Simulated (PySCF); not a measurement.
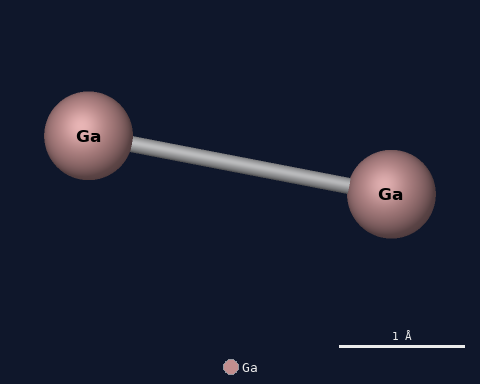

A diatomic species, drawn at its CCSD/3-21G (UHF) bond length. Charge 0, triplet. Singly occupied orbitals: π↑↑. Program: PySCF 2.14.0; non-relativistic.

Give the equilibrium distance, the harmonic wavenumber and the dissociation energy to ground-configuration atoms with CCSD/3-21G (UHF); PBE0/3-21G (UKS); SCS-MP2/3-21G (UHF); TPSS/3-21G (UKS).

The species is Ga2.

```csv
level,r_e (Å),ω_e (cm⁻¹),D_e (eV)
CCSD/3-21G (UHF),2.475,199,1.10
PBE0/3-21G (UKS),2.353,234,1.71
SCS-MP2/3-21G (UHF),2.448,213,0.96
TPSS/3-21G (UKS),2.323,243,1.92
```
